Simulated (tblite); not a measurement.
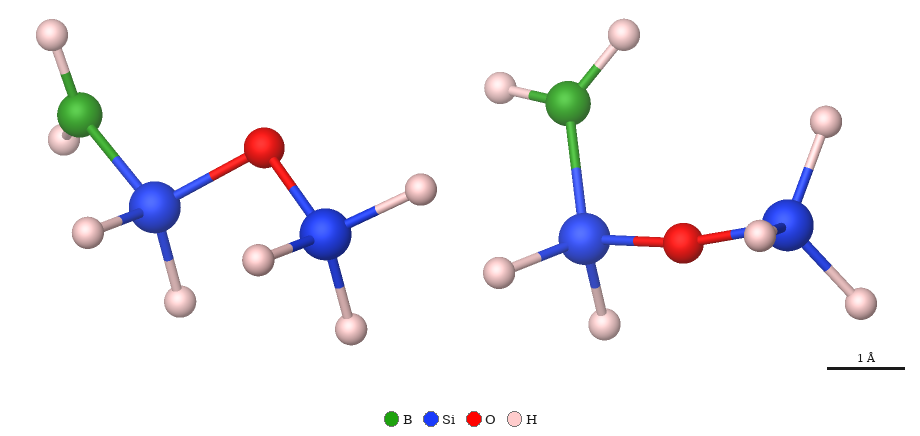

Two geometries of BSi2H7O, drawn at one scale. One is the start of a relaxation, the other its converged end. A ball-and-stick model, seen from a free direction.

Computed with tblite, GFN2-xTB geometry optimisation, gas phase. 

Q: Which geometry has the lower energy?

A: The right one is the relaxed one. An H atom moves most after the best rigid fit: 1.46 Å. Largest moves by element: H 1.46 Å, O 1.38 Å, Si 0.60 Å, B 0.43 Å. Some distances before and after: Si–Si 2.743 → 3.228 Å, O–Si 1.729 → 1.611 Å, O–Si 1.703 → 1.635 Å, H–Si 1.479 → 1.462 Å. Among the angles between lasting bonds that change: Si–O–Si 106.1° → 167.8°, O–Si–H 110.9° → 102.6°, B–Si–H 107.8° → 115.4°. Among other motions, groups turn about B–Si by about 60°. Over 113 geometry steps the energy falls by 72.3 kJ/mol. The run took 0.87 s on 1 thread of Arm Neoverse N1 (shared host).
